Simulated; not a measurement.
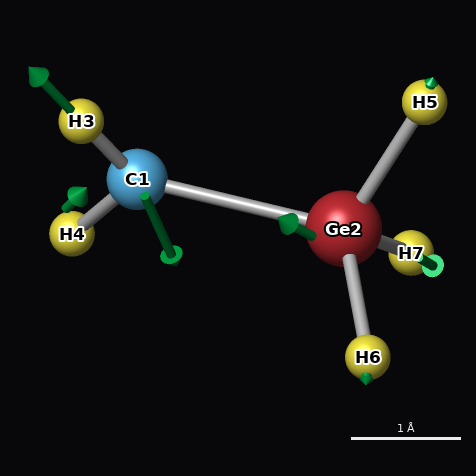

Arrows show the forces on the atoms, 0.2 Å of arrow for 1 eV/Å; forces under a tenth of the largest aren't drawn. State: neutral, doublet. Level of theory: UHF-CCSD(T) (frozen core)/def2-TZVPP.

On which atom is the force largest, and how large is it?

On C1: 5.40 eV/Å.

Along which bond is the force strongest?

C1–H3, now 0.999 Å: the forces push its atoms apart, so a first step downhill lengthens it.

List the force components in the frame of the picture (x right, y up, z towards the viewer), in eV/Å.

| atom | Fx | Fy | Fz |
| --- | --- | --- | --- |
| C1 | 1.47 | −3.25 | −4.06 |
| Ge2 | −1.61 | 0.88 | 1.93 |
| H3 | −1.93 | 2.00 | 2.46 |
| H4 | 0.97 | 0.99 | 1.57 |
| H5 | 0.15 | 0.43 | 0.32 |
| H6 | −0.03 | −0.47 | 0.28 |
| H7 | 0.99 | −0.59 | −2.50 |

Run time: the CCSD(T)/def2-TZVPP run behind this (7 atoms in its input) took 3.7 min of wall time on 4 threads (processor not recorded). The program was a development build.
